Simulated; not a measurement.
# One shape, several levels: CTeS (Carbon sulfide Telluride)

Aim: a comparison of 6 runs (UHF/STO-3G, CAM-B3LYP/STO-3G, PBE0/STO-3G, UPBE0/STO-3G, UMP2/STO-3G, UCCSD(T)/STO-3G) of CTeS (Carbon sulfide Telluride). 

The results are computed with an electronic-structure code.

75 further runs of the same task are left out: 22 that didn't finish, 53 set aside as unsound or not needed.

### Step 1. Starting point

CTeS has 3 atoms, charge 0, and is taken as a singlet. As SMILES, `S=C=[Te]`. The C2–S1 distance was set to 2.328 Å, away from the relaxed value.

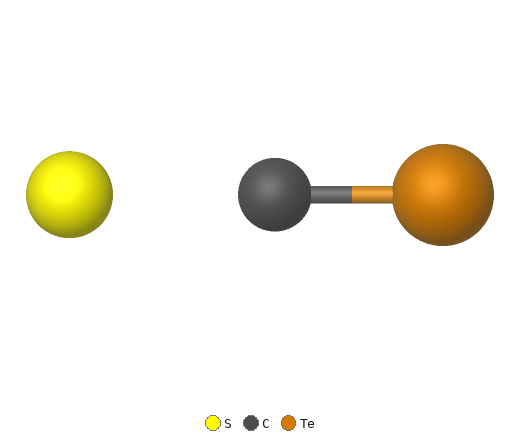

The structure, seen from a chosen angle (sulfur yellow, carbon dark grey, tellurium orange).

### Step 2. The energy at UHF/STO-3G (run 1)

job.yaml reads:

```yaml
crystal:
  periodic: [false, false, false]
  atoms:
    - symbol: S
      position_ang: [1.908244, 0.998989, 1.157699]
    - symbol: C
      position_ang: [0.092070, 0.046960, 0.055760]
    - symbol: Te
      position_ang: [-1.394930, -0.728610, -0.846150]
basis:
  gaussian: {orbitals: STO-3G}
magnetization: {spin_polarized: true}
hamiltonian: {xc: hf}
accuracy: high
```

Launch:

```sh
dft run job.yaml --threads 1 --pin off --max-ram 2610MiB --events-out events.jsonl --progress --plain --runs-dir runs
```

Log:

```text
Warning: RAYON_NUM_THREADS=1 ignored (pool sized by the plan → 1); use --threads N
Functional definition: HF
  name "HF"
  exchange = exact_x
  correlation = 0
581 factors; integrals over basis functions are off by at most 2.2e-8 eV
mean field evaluation 1: about -189856.9892 eV, gradient 3.2e1 eV
mean field evaluation 2: about -189857.0213 eV, gradient 3.2e1 eV
mean field evaluation 4: about -189864.3325 eV, gradient 1.1e1 eV
mean field evaluation 8: about -189866.2726 eV, gradient 7.9e-2 eV
mean field evaluation 16: about -189866.2609 eV, gradient 2.0e-3 eV
mean field evaluation 32: about -189866.2609 eV, gradient 2.7e-7 eV
mean field evaluation 64: about -189866.9381 eV, gradient 6.7e-2 eV
mean field evaluation 96: about -189866.9392 eV, gradient 9.1e-3 eV
mean field evaluation 128: about -189866.9397 eV, gradient 3.8e-2 eV
mean field evaluation 160: about -189866.0101 eV, gradient 5.1e-2 eV
mean field evaluation 192: about -189868.5336 eV, gradient 4.2e-4 eV
mean field evaluation 224: about -189868.5336 eV, gradient 9.5e-4 eV
mean field evaluation 256: about -189868.5145 eV, gradient 4.5e-1 eV
mean field evaluation 288: about -189868.5336 eV, gradient 1.1e-4 eV
mean field evaluation 320: about -189866.3977 eV, gradient 9.0e-1 eV
mean field evaluation 352: about -189866.3903 eV, gradient 2.0e0 eV
mean field evaluation 384: about -189863.6249 eV, gradient 3.5e0 eV
mean field evaluation 416: about -189866.2609 eV, gradient 4.2e-7 eV
mean field evaluation 448: about -189863.3871 eV, gradient 5.5e0 eV
mean field -189868.53363254 eV, -6977.5399134813 hartree, gradient 4.2e-8 eV, S^2 2.269145; 11 other end points of the search recorded, 0 dependent functions left out
reference -189868.53363254 eV, -6977.5399134813 hartree; 37, 37 occupied and 4, 4 virtual orbitals, 581 factors
Total energy: -189868.53363254 eV, -6977.5399134813 hartree
```

It took 26 s on 1 thread of Arm Neoverse V1, shared host; peak memory 0.18 GiB.

### Step 3. The energy at CAM-B3LYP/STO-3G (run 2)

input.yaml reads:

```yaml
crystal:
  periodic: [false, false, false]
  atoms:
    - {symbol: S, position_ang: [1.908244, 0.998989, 1.157699]}
    - {symbol: C, position_ang: [0.092070, 0.046960, 0.055760]}
    - {symbol: Te, position_ang: [-1.394930, -0.728610, -0.846150]}
basis:
  gaussian:
    orbitals: STO-3G
hamiltonian:
  xc: {name: CAM-B3LYP}
accuracy: high
```

Launch:

```sh
dft run input.yaml --threads 1 --pin off --max-ram 2610MiB --events-out events.jsonl --progress --plain --runs-dir runs
```

Log:

```text
Warning: RAYON_NUM_THREADS=1 ignored (pool sized by the plan → 1); use --threads N
Functional definition: CAM-B3LYP
  name "CAM-B3LYP"
  parameter alpha = 0.19
  parameter beta = 0.46
  parameter omega = 0.33/bohr
  parameter ac = 0.81
  exchange = (1 - alpha - beta)*b88_x + beta*b88_x_sr(omega) + alpha*exact_x + beta*exact_x_lr(omega)
  correlation = (1 - ac)*vwn5_c + ac*lyp_c
581 factors; integrals over basis functions are off by at most 2.2e-8 eV
164 factors; integrals over basis functions are off by at most 1.5e-9 eV
mean field evaluation 1: about -189945.6655 eV, gradient 3.8e1 eV
mean field evaluation 2: about -189843.6330 eV, gradient 1.1e2 eV
mean field evaluation 4: about -189947.4156 eV, gradient 3.1e1 eV
mean field evaluation 8: about -189949.9244 eV, gradient 2.0e1 eV
mean field evaluation 16: about -189951.4884 eV, gradient 9.9e-9 eV
mean field -189951.48840403 eV, -6980.5884451049 hartree, gradient 1.3e-8 eV, S^2 0.000000; 0 other end points of the search recorded, 0 dependent functions left out
reference -189951.48841803 eV, -6980.5884456192 hartree; 37, 37 occupied and 4, 4 virtual orbitals, 581 factors
Total energy: -189951.48841803 eV, -6980.5884456192 hartree
```

Wall time 3 s (1 thread of Arm Neoverse V1, shared host); peak memory 0.13 GiB.

Runs 3 to 4 aren't shown in full; the table further down has their settings and results.

### Step 4. The energy at UMP2/STO-3G (run 5)

in.yaml reads:

```yaml
crystal:
  periodic: [false, false, false]
  atoms:
    - symbol: S
      position_ang: [1.908244, 0.998989, 1.157699]
    - symbol: C
      position_ang: [0.092070, 0.046960, 0.055760]
    - symbol: Te
      position_ang: [-1.394930, -0.728610, -0.846150]
basis:
  gaussian:
    orbitals: STO-3G
magnetization:
  spin_polarized: true
correlation:
  method: mp2
  frozen_orbitals: {C: 1, S: 5, Te: 18}
accuracy: high
```

Launch:

```sh
dft run in.yaml --threads 1 --pin off --max-ram 2610MiB --events-out events.jsonl --progress --plain --runs-dir runs
```

Log, cut to the lines that bear on the results:

```text
Warning: RAYON_NUM_THREADS=1 ignored (pool sized by the plan → 1); use --threads N
Functional definition: HF
  name "HF"
[...]
581 factors; integrals over basis functions are off by at most 2.2e-8 eV
[...]
mean field -189868.53363254 eV, -6977.5399134813 hartree, gradient 4.2e-8 eV, S^2 2.269145; 21 other end points of the search recorded, 0 dependent functions left out
24 core orbitals not correlated: weight in the atoms' cores, before any rotation towards them, 1.000 or more for the frozen orbitals, at most 0.000 for the correlated occupied ones
reference -189868.53363254 eV, -6977.5399134813 hartree; 13, 13 occupied and 4, 4 virtual orbitals, 581 factors
second order -0.99753616 eV of doubles, -0.00000000 eV of singles
Total energy: -189869.53116870 eV, -6977.5765722592 hartree
```

Run time: 34 s. Hardware: 1 thread of Arm Neoverse V1, shared host; peak memory 0.19 GiB.

### Step 5. A single-point energy at UCCSD(T)/STO-3G (run 6)

run.yaml reads:

```yaml
crystal:
  periodic: [false, false, false]
  atoms:
    - {symbol: S, position_ang: [1.908244, 0.998989, 1.157699]}
    - {symbol: C, position_ang: [0.092070, 0.046960, 0.055760]}
    - {symbol: Te, position_ang: [-1.394930, -0.728610, -0.846150]}
basis:
  gaussian:
    orbitals: STO-3G
magnetization:
  spin_polarized: true
correlation:
  method: ccsd_t
  frozen_orbitals: {C: 1, S: 5, Te: 18}
accuracy: high
scf:
  omitted_lower_state_checks: [cluster_reference, increment]
```

Launch:

```sh
dft run run.yaml --threads 1 --pin off --max-ram 2610MiB --events-out events.jsonl --progress --plain --runs-dir runs
```

Log:

```text
Warning: RAYON_NUM_THREADS=1 ignored (pool sized by the plan → 1); use --threads N
[... 26 lines left out ...]
24 core orbitals not correlated: weight in the atoms' cores, before any rotation towards them, 1.000 or more for the frozen orbitals, at most 0.000 for the correlated occupied ones
[... 62 lines left out ...]
Total energy: -189871.16320536 eV, -6977.6365485003 hartree
Checks for a lower state left out: cluster_reference, increment
```

Wall time 34 s (1 thread of Arm Neoverse V1, shared host); peak memory 0.19 GiB.

### Step 6. The series

| run | level | frozen core orbitals | energy (Eh) | ⟨S²⟩ | wall time |
| --- | --- | --- | --- | --- | --- |
| 1 | UHF/STO-3G | – | -6977.539913 | 2.269 | 26 s |
| 2 | CAM-B3LYP/STO-3G | – | -6980.588446 | – | 3 s |
| 3 | PBE0/STO-3G | – | -6979.982701 | – | 2.4 s |
| 4 | UPBE0/STO-3G | – | -6979.983317 | 0.242 | 28 s |
| 5 | UMP2/STO-3G | 24 | -6977.576572 | 2.269 | 34 s |
| 6 | UCCSD(T)/STO-3G | 24 | -6977.636549 | 2.269 | 34 s |

### Step 7. What came out

```
                                           quantity           value
                                run 6: total energy  -6977.63655 Eh
run 6: correlation energy (24 core orbitals frozen)       -96.6 mEh
                              run 6: (T) correction       -4.64 mEh
           run 6: ⟨S²⟩ of the reference determinant           2.269
                               run 6: T1 diagnostic           0.077
```

Below the UHF energy at the same shape and in the same basis (STO-3G): UMP2 -36.7 mEh; UCCSD(T) -96.6 mEh. Totals of different functionals can't be ranked against each other. In runs 1, 2, 3, 4, 5, 6 the basis is minimal, so the values are rough. In runs 1, 2, 3, 4, 5, 6 relativity is left out where basis or elements ask for it. Spin contamination of the reference: run 1 ⟨S²⟩ = 2.27, run 5 ⟨S²⟩ = 2.27, run 6 ⟨S²⟩ = 2.27, run 4 ⟨S²⟩ = 0.24. Where it is this large, the reference is a mixture of spin states, and values that rest on it are in doubt. All runs together took 2.1 min, the longest 34 s.
